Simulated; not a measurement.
# Cl5HW: molecular dynamics, part 2 of 2

Purpose: to follow the molecule's vibrations and see whether its bonds hold. The start is relaxed first. Runs: 250 steps of 0.5 fs under a Langevin thermostat at 2000 K; 250 steps of 0.5 fs under a Langevin thermostat at 300 K.

RKS PBE/def2-SVP.

## 6. Frames from the trajectory

Extended XYZ, with forces in eV/Å:

```xyz
7
time_fs=15.5 T=2039 dE=0.7615
W     0.028   -0.056   -0.191    0.122    3.954    0.173
H     0.015   -0.481    1.438   -0.453    0.769    0.902
Cl    2.373    0.027    0.173   -1.193    0.316   -0.179
Cl   -0.135    2.415    0.231    0.527   -1.882   -0.023
Cl   -2.348    0.078    0.014    1.057   -0.394    0.200
Cl    0.131   -2.214    0.022   -0.097   -2.543   -0.465
Cl   -0.158    0.131   -2.499    0.036   -0.221   -0.609
7
time_fs=31.0 T=2128 dE=0.8725
W     0.055   -0.097   -0.198   -0.354    5.134    1.349
H    -0.229   -0.050    1.564   -0.285   -0.002   -0.827
Cl    2.360    0.121    0.161   -0.884    0.107   -0.066
Cl   -0.116    2.441    0.366    0.489   -1.789   -0.332
Cl   -2.371    0.082   -0.162    0.883   -0.601    0.582
Cl    0.267   -2.207   -0.117    0.003   -3.119    0.291
Cl   -0.321    0.336   -2.388    0.147    0.270   -0.998
7
time_fs=47.0 T=1960 dE=1.2888
W     0.084   -0.063   -0.207   -0.352    1.033    2.840
H    -0.914    0.407    1.123    0.827   -1.176    0.091
Cl    2.374    0.175    0.142   -0.374    0.002    0.024
Cl   -0.105    2.297    0.417    0.643   -0.398   -0.104
Cl   -2.355    0.048   -0.314   -0.947   -0.828    0.890
Cl    0.394   -2.376   -0.229   -0.468    0.782    0.230
Cl   -0.490    0.506   -2.175    0.671    0.585   -3.972
7
time_fs=62.5 T=1298 dE=1.1295
W     0.111    0.010   -0.183    1.231   -0.738    0.494
H    -0.507   -0.621    1.205   -0.804    0.211    0.852
Cl    2.400    0.204    0.120   -0.162   -0.223    0.038
Cl    0.000    2.225    0.489    0.093   -0.290    0.847
Cl   -2.331   -0.054   -0.339   -1.067   -0.920    2.005
Cl    0.385   -2.377   -0.309   -0.109    1.345   -0.145
Cl   -0.619    0.677   -2.088    0.819    0.614   -4.091
7
time_fs=78.0 T=1650 dE=0.6026
W     0.115    0.040   -0.159   -1.680   -0.800   -2.411
H    -0.257   -0.437    1.411   -0.574    0.121    0.245
Cl    2.326    0.279    0.111    1.221   -0.523    0.029
Cl    0.054    2.120    0.608   -0.403    1.444    1.061
Cl   -2.343   -0.145   -0.212    0.124   -0.599    1.518
Cl    0.358   -2.261   -0.406    0.092    0.509    0.032
Cl   -0.711    0.810   -2.223    1.220   -0.152   -0.474
7
time_fs=94.0 T=1972 dE=1.4784
W     0.071    0.018   -0.156   -2.731    1.079   -4.980
H    -0.523    0.060    1.273   -0.731   -0.785    2.552
Cl    2.223    0.406    0.116    3.750   -1.895   -0.404
Cl    0.248    2.037    0.698   -1.876    3.607    1.118
Cl   -2.301   -0.318   -0.070   -0.137   -0.045    0.413
Cl    0.328   -2.160   -0.450    0.671   -1.471    0.091
Cl   -0.753    0.908   -2.338    1.054   -0.491    1.209
7
time_fs=109.5 T=1503 dE=1.4891
W     0.014   -0.025   -0.147   -1.596    2.364   -2.714
H     0.176   -0.751    1.317   -0.667    0.194    1.483
Cl    2.198    0.421    0.170    2.602   -2.182   -0.856
Cl    0.270    2.064    0.770   -2.584    1.320    0.917
Cl   -2.324   -0.422    0.054    0.815    0.267    0.715
Cl    0.349   -2.183   -0.496    0.700   -1.207   -0.727
Cl   -0.767    1.007   -2.381    0.730   -0.755    1.181
7
time_fs=125.0 T=2643 dE=0.4145
W    -0.019   -0.022   -0.150    0.570    1.068    0.003
H    -0.026   -0.557    1.524   -0.102    0.385   -0.663
Cl    2.297    0.334    0.189   -0.415   -0.948   -0.518
Cl    0.076    2.100    0.878   -0.884   -0.422   -0.129
Cl   -2.281   -0.345    0.292    0.422   -0.012   -0.025
Cl    0.425   -2.258   -0.539   -0.115    0.745   -0.019
Cl   -0.734    1.030   -2.324    0.524   -0.816    1.350
```

On run 1: Against a set 2000 K the second half averages 1639 K with a spread of 343 K. The bonding pattern survives the run.

## 7. Run 2

250 steps of 0.5 fs under a Langevin thermostat at 300 K, from the relaxed start.

File input.yaml:

```yaml
crystal:
  periodic: [false, false, false]
  atoms:
    - { symbol: W, position_ang: [0.0, 0.0, -0.184971] }
    - { symbol: H, position_ang: [0.0, 0.0, 1.541443] }
    - { symbol: Cl, position_ang: [2.278536, 0.0, 0.132654] }
    - { symbol: Cl, position_ang: [0.0, 2.278536, 0.132654] }
    - { symbol: Cl, position_ang: [-2.278536, 0.0, 0.132654] }
    - { symbol: Cl, position_ang: [0.0, -2.278536, 0.132654] }
    - { symbol: Cl, position_ang: [0.0, 0.0, -2.557088] }
basis:
  gaussian: { orbitals: def2-SVP }
hamiltonian:
  xc: pbe
md:
  timestep: 0.5
  n_steps: 250
  ensemble: nvt_langevin
  temperature: 300.0
  initial_velocities: maxwell_boltzmann
  seed: 718110
  friction: 0.005
```

Launch:

```bash
$ dft run input.yaml --threads 4 --pin off --max-ram 5120MiB --backend cpu --events-out ev --progress --plain --runs-dir out
```

Standard output, shortened:

```text
Warning: RAYON_NUM_THREADS=4 ignored (pool sized by the plan → 4); use --threads N
[...]
Functional definition: PBE
[...]
1340 factors; their error is unknown
[...]
mean field -64416.42275562 eV, -2367.2598732496 hartree, gradient 2.1e-5 eV, S^2 0.000000; 0 other end points of the search recorded, 0 dependent functions left out
[...]
reference -64416.42282558 eV, -2367.2598758204 hartree; 50, 50 occupied and 77, 77 virtual orbitals, 1340 factors
md step     0: t =     0.00 fs  T =   257.1 K  F+E_penalty+E_count = -64416.42275562 eV  E_kin = 0.232668 eV  (33 SCF iters)
[...]
md step    30: t =    15.00 fs  T =   217.4 K  F+E_penalty+E_count = -64416.38181420 eV  E_kin = 0.196720 eV  (33 SCF iters)
[...]
md step    60: t =    30.00 fs  T =   181.8 K  F+E_penalty+E_count = -64416.34485359 eV  E_kin = 0.164488 eV  (34 SCF iters)
[...]
md step    90: t =    45.00 fs  T =   196.6 K  F+E_penalty+E_count = -64416.30244038 eV  E_kin = 0.177858 eV  (33 SCF iters)
[...]
md step   120: t =    60.00 fs  T =   118.1 K  F+E_penalty+E_count = -64416.24731548 eV  E_kin = 0.106817 eV  (34 SCF iters)
md step   121: t =    60.50 fs  T =   115.8 K  F+E_penalty+E_count = -64416.24855630 eV  E_kin = 0.104744 eV  (35 SCF iters)
md step   122: t =    61.00 fs  T =   113.9 K  F+E_penalty+E_count = -64416.24960118 eV  E_kin = 0.103072 eV  (34 SCF iters)
```

## 8. The output, continued: dynamics from the start

The log, continued, shortened:

```text
md step   123: t =    61.50 fs  T =   118.0 K  F+E_penalty+E_count = -64416.25010459 eV  E_kin = 0.106725 eV  (34 SCF iters)
[...]
md step   155: t =    77.50 fs  T =   152.7 K  F+E_penalty+E_count = -64416.24573861 eV  E_kin = 0.138134 eV  (34 SCF iters)
[...]
md step   187: t =    93.50 fs  T =   168.9 K  F+E_penalty+E_count = -64416.26690056 eV  E_kin = 0.152828 eV  (34 SCF iters)
[...]
md step   219: t =   109.50 fs  T =   191.5 K  F+E_penalty+E_count = -64416.30373052 eV  E_kin = 0.173281 eV  (34 SCF iters)
[...]
md step   249: t =   124.50 fs  T =   230.1 K  F+E_penalty+E_count = -64416.30701689 eV  E_kin = 0.208169 eV  (34 SCF iters)
[...]
md step   250: t =   125.00 fs  T =   205.7 K  F+E_penalty+E_count = -64416.29967778 eV  E_kin = 0.186124 eV  (49 SCF iters)
Total energy: -64416.29974741 eV, -2367.2553527810 hartree
Atom 0 at    -0.052125     0.118229    -0.173026 Å, force     1.443538    -0.509639     1.417177 eV/Å
Atom 1 at     0.122856     0.266603     1.592490 Å, force    -0.116394    -0.278063    -0.720835 eV/Å
Atom 2 at     2.287199     0.261314     0.208173 Å, force    -0.364621    -0.217918    -0.253915 eV/Å
Atom 3 at    -0.097663     2.357732     0.081855 Å, force     0.033059     0.890530    -0.087068 eV/Å
Atom 4 at    -2.264668     0.209697     0.012075 Å, force    -1.282454    -0.158720     0.115915 eV/Å
Atom 5 at    -0.114218    -2.132957     0.451373 Å, force     0.055041     0.396359    -0.166770 eV/Å
Atom 6 at     0.287755    -0.215896    -2.444865 Å, force     0.231831    -0.122548    -0.304504 eV/Å
Dipole moment:    -0.270730     0.089798    -0.075730 e Å
```

Wall time 10 min (4 threads of Arm Neoverse V1, shared host); peak memory 0.24 GiB.

## 9. The trajectory

The trajectory, every 18 steps (energies from step 0):

```csv
time (fs),T (K),potential energy change (meV/atom)
0.0,257,0.0
9.0,242,3.0
18.0,217,6.9
27.0,181,9.4
36.0,208,13.0
45.0,197,17.2
54.0,176,21.2
63.0,117,25.2
72.0,145,26.8
81.0,177,21.3
90.0,194,20.6
99.0,230,15.3
108.0,214,14.0
117.0,222,20.1
125.0,206,17.6
```

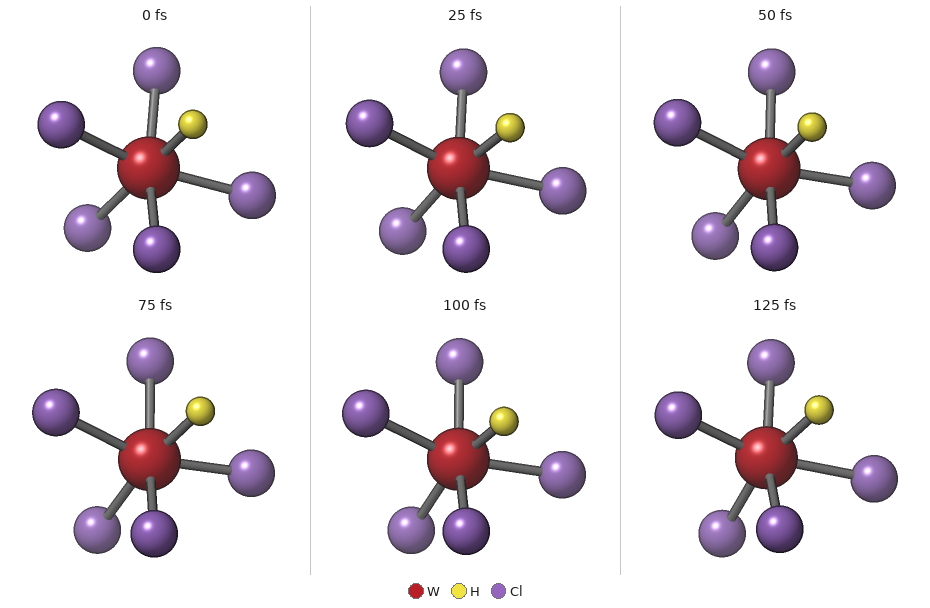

The system at six times, viewed from a free direction. Sticks join atoms within a bonding distance in each frame.

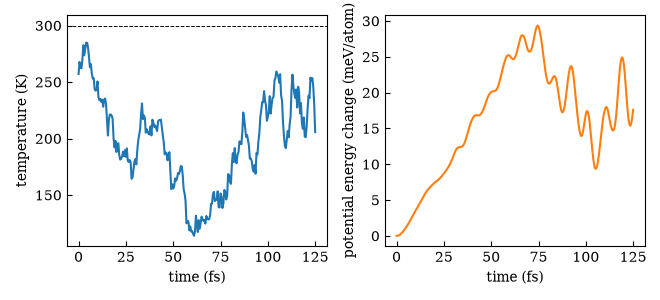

Time series of the run, each on its own scale. The dashed line is the set temperature.

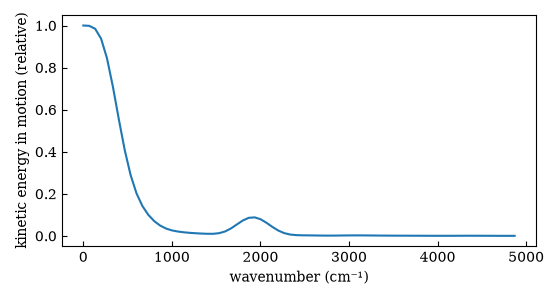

Power spectrum of the mass-weighted velocities; a run of 125 fs resolves no finer than about 530 cm⁻¹.

## 10. Positions and forces

Extended XYZ, with forces in eV/Å:

```xyz
7
time_fs=15.5 T=203 dE=0.0425
W    -0.008   -0.007   -0.176    0.214   -0.017    0.270
H     0.113    0.101    1.547   -0.092   -0.180    0.005
Cl    2.294    0.092    0.120   -0.133   -0.220   -0.091
Cl   -0.027    2.266    0.090   -0.029    0.365   -0.011
Cl   -2.278    0.064    0.086   -0.154   -0.159    0.163
Cl   -0.028   -2.288    0.153    0.031    0.201    0.120
Cl    0.062   -0.043   -2.511    0.162    0.010   -0.456
7
time_fs=31.0 T=189 dE=0.0826
W    -0.015   -0.007   -0.170    0.403    0.189   -0.331
H     0.130   -0.066    1.521   -0.026    0.025    0.441
Cl    2.291    0.181    0.118   -0.198   -0.317   -0.079
Cl   -0.046    2.288    0.056   -0.038    0.068    0.177
Cl   -2.268    0.116    0.032   -0.424   -0.200    0.237
Cl   -0.053   -2.309    0.181    0.059    0.464   -0.092
Cl    0.107   -0.067   -2.510    0.224   -0.230   -0.353
7
time_fs=47.0 T=181 dE=0.1294
W    -0.012   -0.013   -0.153    0.263    0.645   -0.953
H    -0.029   -0.068    1.550    0.130    0.063    0.329
Cl    2.277    0.269    0.132   -0.286   -0.493    0.126
Cl   -0.064    2.305    0.037   -0.053   -0.089    0.166
Cl   -2.278    0.163   -0.005   -0.245   -0.249    0.108
Cl   -0.099   -2.297    0.206    0.165    0.357   -0.089
Cl    0.167   -0.095   -2.546    0.025   -0.233    0.312
7
time_fs=62.5 T=124 dE=0.1741
W     0.001   -0.007   -0.139   -0.438    1.051   -1.246
H     0.068    0.074    1.569    0.000   -0.098    0.113
Cl    2.256    0.317    0.150    0.125   -0.520    0.051
Cl   -0.080    2.327    0.046   -0.090   -0.197    0.037
Cl   -2.299    0.192   -0.009    0.239   -0.316    0.093
Cl   -0.120   -2.260    0.238    0.157    0.165    0.072
Cl    0.222   -0.116   -2.583    0.007   -0.084    0.879
7
time_fs=78.0 T=146 dE=0.1696
W     0.011    0.011   -0.141   -0.875    1.331   -0.433
H     0.122    0.126    1.604   -0.136   -0.151   -0.434
Cl    2.241    0.335    0.180    0.496   -0.452   -0.020
Cl   -0.095    2.350    0.056   -0.074   -0.262   -0.028
Cl   -2.305    0.204   -0.008    0.383   -0.286    0.066
Cl   -0.144   -2.212    0.296    0.167   -0.121    0.086
Cl    0.261   -0.135   -2.555    0.039   -0.058    0.763
7
time_fs=94.0 T=187 dE=0.1473
W     0.003    0.043   -0.156   -0.894    0.811    1.096
H     0.042   -0.066    1.639    0.058    0.365   -0.880
Cl    2.245    0.333    0.198    0.278   -0.358    0.054
Cl   -0.109    2.358    0.060   -0.026   -0.145    0.086
Cl   -2.313    0.210   -0.002    0.340   -0.235    0.004
Cl   -0.150   -2.189    0.359    0.150   -0.157   -0.321
Cl    0.279   -0.150   -2.478    0.094   -0.282   -0.039
7
time_fs=109.5 T=192 dE=0.1190
W    -0.020    0.086   -0.166   -0.017   -0.216    1.786
H     0.161    0.184    1.630   -0.225   -0.186   -0.968
Cl    2.266    0.302    0.210    0.103   -0.317   -0.226
Cl   -0.116    2.337    0.076   -0.001    0.727   -0.014
Cl   -2.297    0.211    0.002   -0.243   -0.252    0.060
Cl   -0.140   -2.172    0.412    0.119    0.445   -0.198
Cl    0.285   -0.175   -2.442    0.264   -0.201   -0.439
7
time_fs=125.0 T=206 dE=0.1231
W    -0.052    0.118   -0.173    1.444   -0.510    1.417
H     0.123    0.267    1.593   -0.116   -0.278   -0.721
Cl    2.287    0.261    0.208   -0.365   -0.218   -0.254
Cl   -0.098    2.358    0.082    0.033    0.890   -0.087
Cl   -2.265    0.210    0.012   -1.282   -0.159    0.116
Cl   -0.114   -2.133    0.451    0.055    0.396   -0.167
Cl    0.288   -0.216   -2.445    0.232   -0.122   -0.304
```

On run 2: Against a set 300 K the second half averages 194 K, going from 124 to 206 K over that half; 20 meV/atom has gone into potential energy, and a thermostat that acts over some 200 fs has not made it up in 125 fs. The bonds all hold.

## 11. Outcome

This closing draws on all 2 parts.

```
                               quantity                                     value
                relaxation of the start                   3 moves, 0.576 eV lower
                          run 1: length                       250 steps of 0.5 fs
run 1: temperature, first and last step                           1714 and 2643 K
        run 1: temperature, second half          mean 1639 K, from 1060 to 2643 K
   run 1: potential energy, second half  +160 meV/atom from this run's first step
          run 1: bonds formed or broken                                         0
                          run 2: length                       250 steps of 0.5 fs
run 2: temperature, first and last step                             257 and 206 K
        run 2: temperature, second half             mean 194 K, from 117 to 259 K
   run 2: potential energy, second half   +20 meV/atom from this run's first step
          run 2: bonds formed or broken                                         0
```

In words: Mean temperatures of the second halves: 1639 K, 194 K. No bond formed or broke in any run. Averages from a run of 125 fs with 7 atoms are rough. The nuclei move classically, without zero-point motion, which matters most for hydrogen.
